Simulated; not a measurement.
## Electronic structure of CH3AlBrF···CH4 in real space

```yaml
atoms:
  - { symbol: Al, position_ang: [-1.1530, 0.3940, 0.4231] }
  - { symbol: C, position_ang: [1.6345, -0.2704, 0.7414] }
  - { symbol: C, position_ang: [-1.0367, 0.0983, -1.4796] }
  - { symbol: F, position_ang: [-0.8913, 1.8873, 1.0753] }
  - { symbol: H, position_ang: [0.8629, -1.0339, 0.8875] }
  - { symbol: Br, position_ang: [-2.0570, -1.1272, 1.8255] }
  - { symbol: H, position_ang: [1.9989, -0.3096, -0.2833] }
  - { symbol: H, position_ang: [2.4406, -0.4969, 1.4387] }
  - { symbol: H, position_ang: [1.2783, 0.7384, 0.9707] }
  - { symbol: H, position_ang: [-2.0088, 0.2809, -1.9477] }
  - { symbol: H, position_ang: [-0.3130, 0.7713, -1.9452] }
  - { symbol: H, position_ang: [-0.7553, -0.9324, -1.7064] }
```

The product side of a reaction path; geometry: PBE0-D4/def2-TZVP.

The calculation used RKS PBE0-D4/def2-TZVPP.

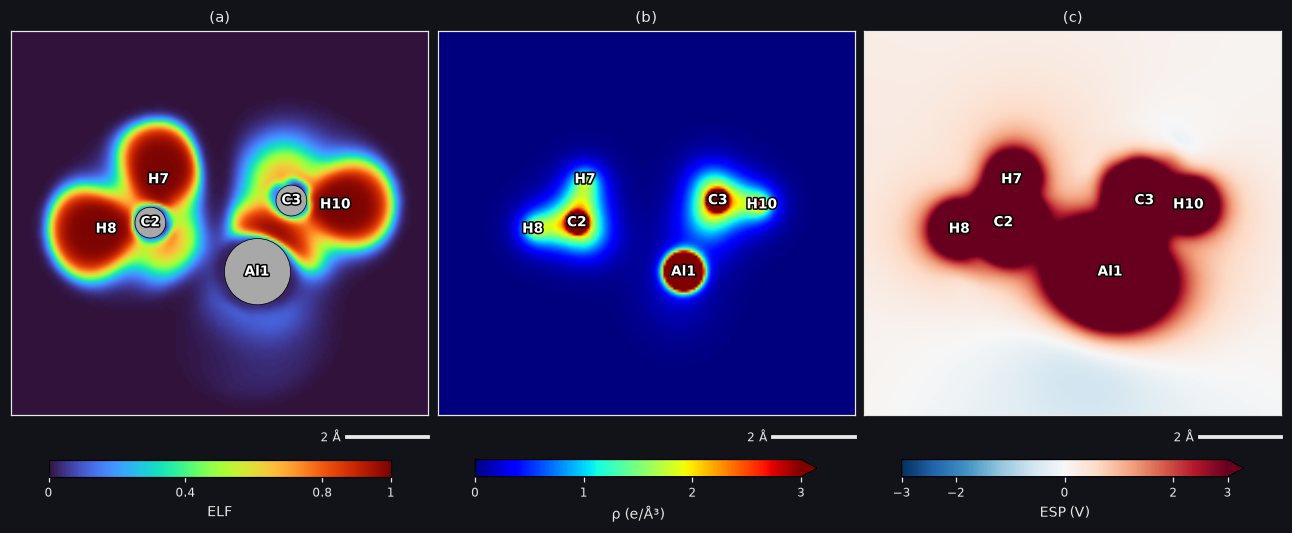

Figure 1. (a) electron localisation function; (b) total electron density; (c) molecular electrostatic potential on the plane of atoms Al1, C3 and H10. Grey discs cover the atomic cores in the ELF map.

> What do the fields say about this system?

- The plane passes through Al, C and H nuclei.
- C2···Al1 (2.88 Å): the density falls to about 0.08 e/Å³ on the way; the ELF is about 0.15 at the midpoint.
- C–Al (1.93 Å): ρ is about 0.75 e/Å³ halfway; the ELF peaks at about 0.95 between the atoms, as expected for a polar covalent bond.
- C–H (1.09 Å): ρ at the midpoint is about 2 e/Å³; the ELF climbs to about 1 towards the hydrogen, as it does in any bond to H: an ordinary covalent bond to hydrogen.
- Outside the dense part of the complex the potential is most negative (−0.6 V) near Br6, which lies off the plane.

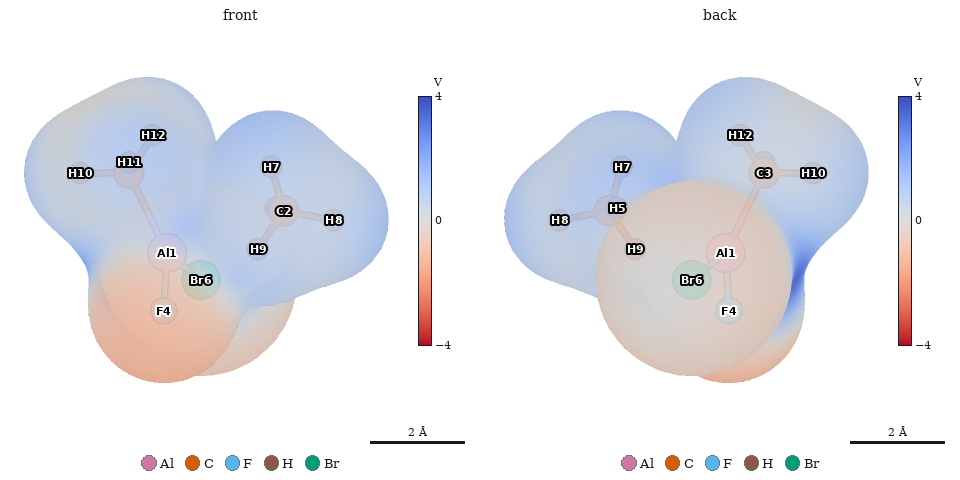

Figure 2. The molecular electrostatic potential painted on the density surface at 0.002 e/bohr³, seen from the front and from behind; red is negative and blue positive.

> Which sites attract a positive test charge, and which a negative one?

A positive charge is drawn to the negative regions and a negative charge to the positive ones. The most negative region (about −1.3 V) lies over F4, the most positive (about +3.0 V) over Al1.

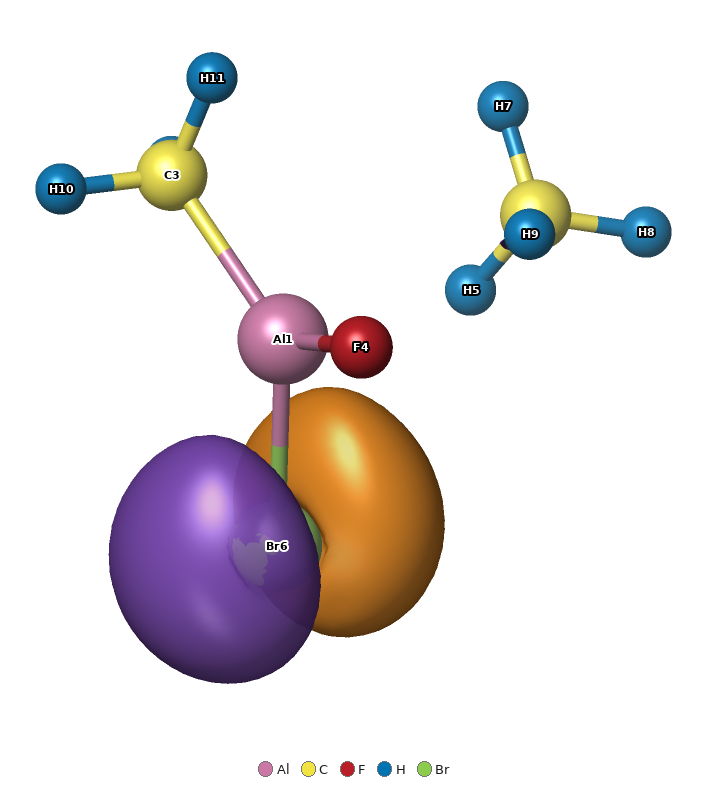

Figure 3. The HOMO−1 at ±0.15 Å⁻³ᐟ² (orange and purple are the two phases), seen at a tilt.

> Describe this orbital and give its energy.

It lies mainly on Br6 (about 90 %); largely a lone pair of Br6. Its energy is −8.63 eV.

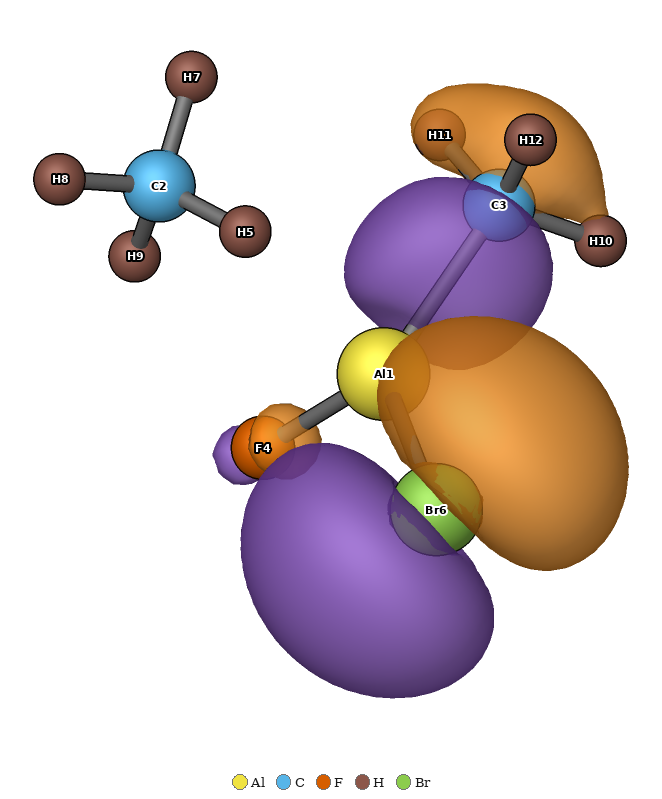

Figure 4. The HOMO at ±0.1 Å⁻³ᐟ² (orange and purple are the two phases), seen at an oblique angle.

> What is the character of this orbital?

It lies mainly on Br6 (about 75 %), C3 (about 10 %) and Al1 (about 10 %); largely a lone pair of Br6. Its energy is −8.41 eV.

Timing: the PBE0-D4/def2-TZVPP run behind this (12 atoms in its input) took 2.7 s of wall time on 8 threads of Arm Neoverse V1. Command: `dft run in.yaml --threads 8 --pin off --events-out ev --progress --plain --max-ram 19148MiB`. The host was shared, and the program was a development build.
